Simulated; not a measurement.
**CH2NOSi: geometry relaxation**

The run: geometry relaxation of CH2NOSi, multiplicity 2. Method and program: PBE0/def2-SVP, UKS.

Figures and captions count atoms from 1; the log counts them from 0 in places.

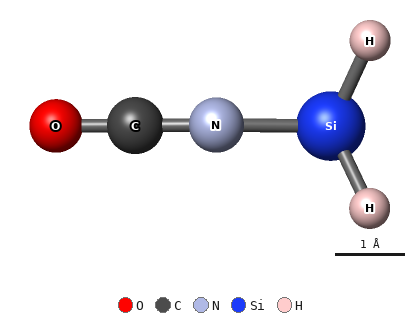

Figure 1. The starting structure (ball-and-stick view, seen on its broad side). Bond lengths as drawn: C–N 1.19 Å, C–O 1.16 Å, H–Si 1.47 to 1.48 Å and N–Si 1.69 Å.

### The input
```yaml
basis:
  gaussian: {orbitals: def2-SVP}
crystal:
  periodic: [false, false, false]
  atoms:
    - {symbol: O, position_ang: [-0.573800, -2.908000, -0.552000]}
    - {symbol: C, position_ang: [-0.306900, -1.816900, -0.256100]}
    - {symbol: N, position_ang: [-0.019000, -0.706200, 0.076100]}
    - {symbol: Si, position_ang: [0.212100, 0.968300, 0.188900]}
    - {symbol: H, position_ang: [-0.490300, 1.470300, 1.384800]}
    - {symbol: H, position_ang: [1.659300, 1.253600, 0.203700]}
magnetization: {spin_polarized: true, initial_magnetization: 1}
hamiltonian: {xc: {name: PBE0}}
relax: {}
```

Run on 1 thread of Arm Neoverse V2, 128 GiB of memory available, shared host.

Launched with:
```bash
dft run in.yaml --threads 1 --pin off --max-ram 3480MiB --events-out events.jsonl --progress --plain --runs-dir runs
```

### What the program printed
```
The last accepted step is kept in runs//last_step.txt (removed where the run ends without a failure and the disk answers)
Functional definition: PBE0
  name "PBE0"
  parameter a = 0.25
  parameter kappa = 0.804
  parameter beta = 0.06672455060314922
  exchange = (1 - a)*pbe_x(kappa = kappa, mu = beta*pi^2/3) + a*exact_x
  correlation = pbe_c(beta = beta)
743 factors; integrals over basis functions are off by at most 5.1e-4 eV
mean field evaluation 1: about -12465.0649 eV, gradient 3.3e1 eV
mean field evaluation 2: about -12461.1530 eV, gradient 4.5e1 eV
mean field evaluation 4: about -12469.1179 eV, gradient 2.5e0 eV
mean field evaluation 8: about -12469.1702 eV, gradient 4.6e-2 eV
mean field evaluation 16: about -12469.1702 eV, gradient 3.1e-5 eV
mean field -12469.17022415 eV, -458.2335538302 hartree, gradient 3.1e-5 eV, S^2 0.752224; 0 other end points of the search recorded, 0 dependent functions left out
the calculation of the forces begins
reference -12469.17024509 eV, -458.2335545998 hartree; 19, 18 occupied and 51, 52 virtual orbitals, 743 factors
relax step   1: F+E_penalty+E_count = -12469.17022415 eV  Δ(F+E_penalty+E_count) = +0.000e0 eV  max|allowed force component| = 5.908e-1 eV/Å  Δτ_max = 0.0000 Å  (29 SCF iters, accepted)
these checks for a lower state are left out or cut short: starts, cluster_reference, orbital_swaps, neighbouring_geometries, increment
743 factors; integrals over basis functions are off by at most 5.3e-4 eV
mean field -12469.18859052 eV, -458.2342287819 hartree, gradient 8.7e-6 eV, S^2 0.752194; 0 other end points of the search recorded, 0 dependent functions left out
the calculation of the forces begins
reference -12469.18861151 eV, -458.2342295533 hartree; 19, 18 occupied and 51, 52 virtual orbitals, 743 factors
relax step   2: F+E_penalty+E_count = -12469.18859052 eV  Δ(F+E_penalty+E_count) = -1.837e-2 eV  max|allowed force component| = 3.814e-1 eV/Å  Δτ_max = 0.0226 Å  (34 SCF iters, accepted)
these checks for a lower state are left out or cut short: starts, cluster_reference, orbital_swaps, neighbouring_geometries, increment
743 factors; integrals over basis functions are off by at most 5.5e-4 eV
mean field -12469.19163878 eV, -458.2343408036 hartree, gradient 2.3e-5 eV, S^2 0.752163; 0 other end points of the search recorded, 0 dependent functions left out
the calculation of the forces begins
reference -12469.19165978 eV, -458.2343415754 hartree; 19, 18 occupied and 51, 52 virtual orbitals, 743 factors
relax step   3: F+E_penalty+E_count = -12469.19163878 eV  Δ(F+E_penalty+E_count) = -3.048e-3 eV  max|allowed force component| = 6.706e-2 eV/Å  Δτ_max = 0.0080 Å  (29 SCF iters, accepted)
these checks for a lower state are left out or cut short: starts, cluster_reference, orbital_swaps, neighbouring_geometries, increment
743 factors; integrals over basis functions are off by at most 5.5e-4 eV
mean field evaluation 32: about -12469.1916 eV, gradient 1.7e-1 eV
mean field -12469.19179595 eV, -458.2343465793 hartree, gradient 2.2e-5 eV, S^2 0.752151; 0 other end points of the search recorded, 0 dependent functions left out
the calculation of the forces begins
reference -12469.19181694 eV, -458.2343473507 hartree; 19, 18 occupied and 51, 52 virtual orbitals, 743 factors
relax step   4: F+E_penalty+E_count = -12469.19179595 eV  Δ(F+E_penalty+E_count) = -1.572e-4 eV  max|allowed force component| = 3.516e-2 eV/Å  Δτ_max = 0.0039 Å  (27 SCF iters, accepted)
these checks for a lower state are left out or cut short: starts, cluster_reference, orbital_swaps, neighbouring_geometries, increment
743 factors; integrals over basis functions are off by at most 5.5e-4 eV
mean field -12469.19189822 eV, -458.2343503379 hartree, gradient 9.4e-6 eV, S^2 0.752162; 0 other end points of the search recorded, 0 dependent functions left out
the calculation of the forces begins
reference -12469.19191922 eV, -458.2343511093 hartree; 19, 18 occupied and 51, 52 virtual orbitals, 743 factors
relax step   5: F+E_penalty+E_count = -12469.19189822 eV  Δ(F+E_penalty+E_count) = -1.023e-4 eV  max|allowed force component| = 1.049e-1 eV/Å  Δτ_max = 0.0167 Å  (34 SCF iters, accepted)
these checks for a lower state are left out or cut short: starts, cluster_reference, orbital_swaps, neighbouring_geometries, increment
743 factors; integrals over basis functions are off by at most 5.6e-4 eV
mean field -12469.19223587 eV, -458.2343627463 hartree, gradient 9.3e-6 eV, S^2 0.752157; 0 other end points of the search recorded, 0 dependent functions left out
the calculation of the forces begins
reference -12469.19225685 eV, -458.2343635173 hartree; 19, 18 occupied and 51, 52 virtual orbitals, 743 factors
relax step   6: F+E_penalty+E_count = -12469.19223587 eV  Δ(F+E_penalty+E_count) = -3.376e-4 eV  max|allowed force component| = 5.111e-2 eV/Å  Δτ_max = 0.0140 Å  (35 SCF iters, accepted)
these checks for a lower state are left out or cut short: starts, cluster_reference, orbital_swaps, neighbouring_geometries, increment
743 factors; integrals over basis functions are off by at most 5.6e-4 eV
mean field -12469.19225136 eV, -458.2343633156 hartree, gradient 1.2e-5 eV, S^2 0.752157; 0 other end points of the search recorded, 0 dependent functions left out
the calculation of the forces begins
reference -12469.19227235 eV, -458.2343640867 hartree; 19, 18 occupied and 51, 52 virtual orbitals, 743 factors
relax step   7: F+E_penalty+E_count = -12469.19225136 eV  Δ(F+E_penalty+E_count) = -1.549e-5 eV  max|allowed force component| = 2.119e-3 eV/Å  Δτ_max = 0.0021 Å  (26 SCF iters, accepted)
743 factors; integrals over basis functions are off by at most 5.6e-4 eV
mean field evaluation 64: about -12469.1663 eV, gradient 2.7e-1 eV
```

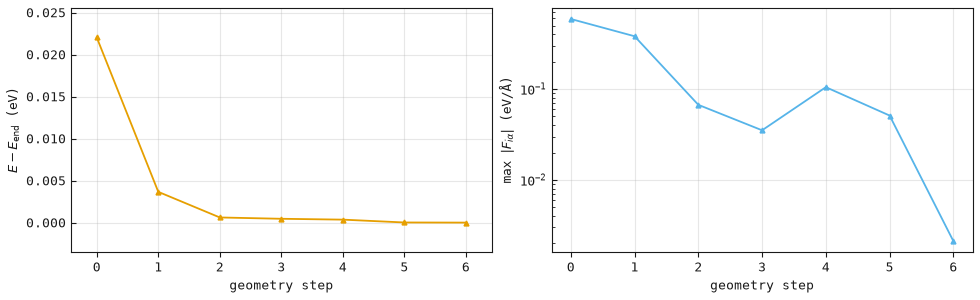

Figure 2. Progress of the relaxation, step by step (the first geometry is step 0 here and step 1 in the log).

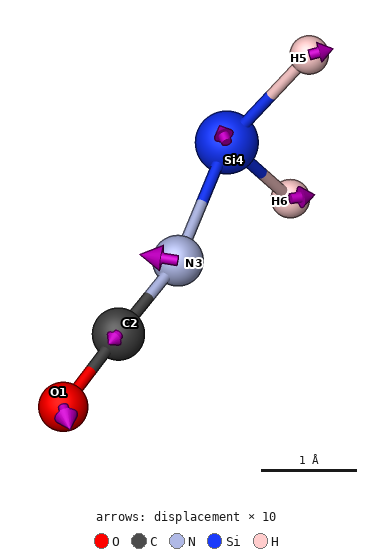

Figure 3. The starting structure with the displacements as pink arrows, magnified 10 times (ball-and-stick view, seen at a tilt). The two geometries are laid on each other by the best rigid fit. After 6 geometry steps the energy has fallen by 0.022 eV. Largest force component: 0.59 eV/Å at the start, 0.0021 eV/Å at the end. N3 moves most after the best rigid fit: 0.042 Å. By element the largest moves are N 0.042 Å, O 0.034 Å, H 0.029 Å, Si 0.025 Å, C 0.019 Å. Among the contacts that change: N3–Si4 1.694 → 1.719 Å, Si4–H5 1.475 → 1.494 Å, Si4–H6 1.475 → 1.494 Å, O1–C2 1.162 → 1.168 Å. Among the angles that change: C2–N3–Si4 166.0° → 168.8°. (Atoms are counted from 1 in the order of the input.)

```
mean field -12469.19225136 eV, -458.2343633156 hartree, gradient 1.2e-5 eV, S^2 0.752157; 1 other end points of the search recorded, 0 dependent functions left out
the calculation of the forces begins
reference -12469.19227235 eV, -458.2343640867 hartree; 19, 18 occupied and 51, 52 virtual orbitals, 743 factors
Total energy: -12469.19227235 eV, -458.2343640867 hartree
Atom 0 at    -0.571716    -2.938639    -0.537860 Å, force     0.000367     0.000914     0.000661 eV/Å
Atom 1 at    -0.312094    -1.834036    -0.262417 Å, force    -0.000533    -0.000272    -0.000697 eV/Å
Atom 2 at    -0.036632    -0.705889     0.037893 Å, force    -0.000076    -0.001422     0.000385 eV/Å
Atom 3 at     0.208166     0.989612     0.177199 Å, force     0.001794     0.002119     0.000058 eV/Å
Atom 4 at    -0.481687     1.482224     1.407405 Å, force    -0.000869    -0.000817     0.000127 eV/Å
Atom 5 at     1.675363     1.267828     0.223180 Å, force    -0.000684    -0.000522    -0.000534 eV/Å
Dipole moment:     0.067389     0.394117     0.051828 e Å
```

### Trajectory as extended XYZ (Å, eV, eV/Å), 7 frames, from step=1 to step=7
```
6
Properties=species:S:1:pos:R:3:forces:R:3 step=1 energy=-12469.17022
O    -0.5738   -2.9080   -0.5520   -0.1573  -0.5908  -0.1839
C    -0.3069   -1.8169   -0.2561    0.0256  -0.0456   0.0580
N    -0.0190   -0.7062    0.0761    0.0070  -0.1364   0.0392
Si    0.2121    0.9683    0.1889   -0.0950   0.5207  -0.2701
H    -0.4903    1.4703    1.3848   -0.1093   0.1484   0.2992
H     1.6593    1.2536    0.2037    0.3289   0.1038   0.0575
6
Properties=species:S:1:pos:R:3:forces:R:3 step=2 energy=-12469.18859
O    -0.5771   -2.9284   -0.5539   -0.0134  -0.0163  -0.0220
C    -0.3107   -1.8308   -0.2605    0.0373   0.0256   0.0668
N    -0.0237   -0.7124    0.0682   -0.0811  -0.3814  -0.0818
Si    0.2073    0.9747    0.1790    0.0102   0.3318  -0.0425
H    -0.4803    1.4870    1.3959   -0.0490   0.0274   0.0796
H     1.6659    1.2709    0.2167    0.0959   0.0129  -0.0002
6
Properties=species:S:1:pos:R:3:forces:R:3 step=3 energy=-12469.19164
O    -0.5783   -2.9340   -0.5544   -0.0090  -0.0091  -0.0154
C    -0.3117   -1.8359   -0.2615    0.0281   0.0243   0.0503
N    -0.0254   -0.7170    0.0652   -0.0259  -0.0567  -0.0403
Si    0.2078    0.9812    0.1785    0.0105   0.0671   0.0074
H    -0.4837    1.4917    1.4012    0.0054  -0.0136  -0.0051
H     1.6727    1.2750    0.2165   -0.0092  -0.0119   0.0031
6
Properties=species:S:1:pos:R:3:forces:R:3 step=4 energy=-12469.19180
O    -0.5777   -2.9342   -0.5529   -0.0044   0.0017  -0.0090
C    -0.3115   -1.8355   -0.2612    0.0165  -0.0031   0.0339
N    -0.0260   -0.7160    0.0633   -0.0168   0.0073  -0.0352
Si    0.2069    0.9843    0.1763    0.0095  -0.0016   0.0180
H    -0.4826    1.4894    1.4018   -0.0023  -0.0023  -0.0040
H     1.6723    1.2731    0.2180   -0.0025  -0.0020  -0.0038
6
Properties=species:S:1:pos:R:3:forces:R:3 step=5 energy=-12469.19190
O    -0.5781   -2.9364   -0.5457    0.0053  -0.0177   0.0029
C    -0.3100   -1.8362   -0.2614   -0.0346  -0.0842  -0.0292
N    -0.0267   -0.7131    0.0468    0.0148   0.1049   0.0408
Si    0.2066    0.9847    0.1796    0.0181   0.0264  -0.0149
H    -0.4826    1.4906    1.4054   -0.0026  -0.0280  -0.0011
H     1.6721    1.2715    0.2206   -0.0010  -0.0015   0.0015
6
Properties=species:S:1:pos:R:3:forces:R:3 step=6 energy=-12469.19224
O    -0.5713   -2.9384   -0.5393   -0.0044  -0.0180  -0.0031
C    -0.3121   -1.8343   -0.2623    0.0126   0.0511   0.0119
N    -0.0368   -0.7063    0.0399   -0.0104  -0.0404  -0.0102
Si    0.2077    0.9893    0.1768    0.0050   0.0088   0.0060
H    -0.4811    1.4833    1.4072   -0.0023  -0.0013  -0.0019
H     1.6749    1.2675    0.2230   -0.0004  -0.0001  -0.0027
6
Properties=species:S:1:pos:R:3:forces:R:3 step=7 energy=-12469.19225
O    -0.5717   -2.9386   -0.5379    0.0004   0.0009   0.0007
C    -0.3121   -1.8340   -0.2624   -0.0005  -0.0003  -0.0007
N    -0.0366   -0.7059    0.0379   -0.0001  -0.0014   0.0004
Si    0.2082    0.9896    0.1772    0.0018   0.0021   0.0001
H    -0.4817    1.4822    1.4074   -0.0009  -0.0008   0.0001
H     1.6754    1.2678    0.2232   -0.0007  -0.0005  -0.0005
```

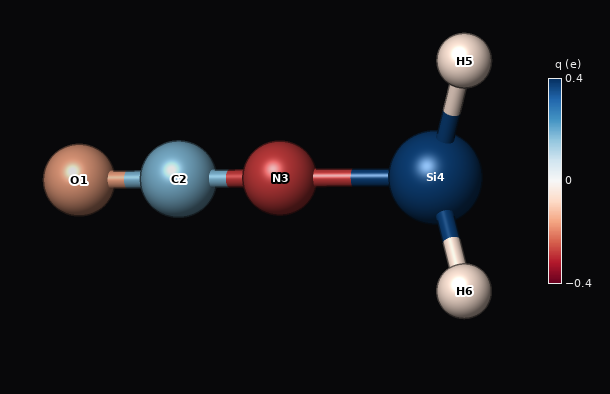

Figure 4. Mulliken charges, as the colour of each atom (ball-and-stick view, seen at a tilt; atoms are numbered from 1 in the order of the input). By element: O −0.16, C +0.18, N −0.28, Si +0.38 and H −0.06 e.

### Key numbers

| quantity | value |
| --- | --- |
| outcome | converged |
| total energy | −458.234364 hartree |
| basis functions | 70 |
| largest force | 0.003 eV/Å |
| ⟨S²⟩ | 0.752 |
| SCF solution under orbital rotations | stable |
| dipole moment | 1.94 D |
| wall time | 27 s |
| peak memory | 0.17 GiB |
